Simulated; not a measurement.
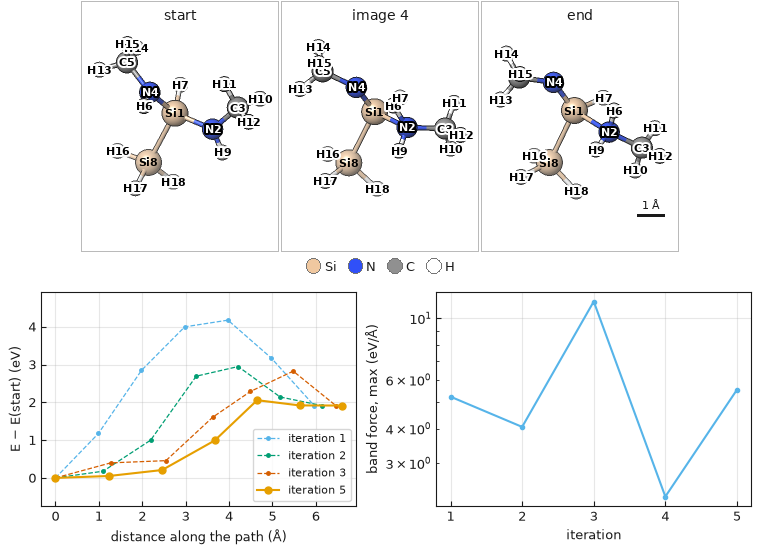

NEB run on C$_{2}$H$_{12}$N$_{2}$Si$_{2}$. Images are numbered from 0 (start) to 6 (end). The plot follows the band through its iterations. Style: ball-and-stick. Shown at a tilt.

Level of theory: RKS PBE0-D4/def2-SVP. Run with 5 movable images; climbing image.

**How did the profile develop, and is the result final?**

The result isn't final. The run hit its time limit after 5 iterations, unconverged. The largest component of the band force went from 5.2 to 5.5 eV/Å. The barrier read from it is provisional: over the last two iterations the highest image moved from 2.82 eV to 2.06 eV. The largest force component is 0.35 eV/Å at the start and 0.53 eV/Å at the end; unless such forces sit on atoms held in place, that end is no minimum, and the barrier measured from it can be far off. The settings are unsound (tolerance too loose), so the numbers of this run aren't to be trusted. The first iteration put the highest image at 4.17 eV. Forward barrier 2.06 eV, backward barrier 0.14 eV, with image 4 at the top; the reaction energy is +1.91 eV.

The run took of the order of 4 core-minutes on a shared host.

Hardware used: 2 threads of AMD EPYC 7R13. The machine was shared with other jobs. The program was a development build.
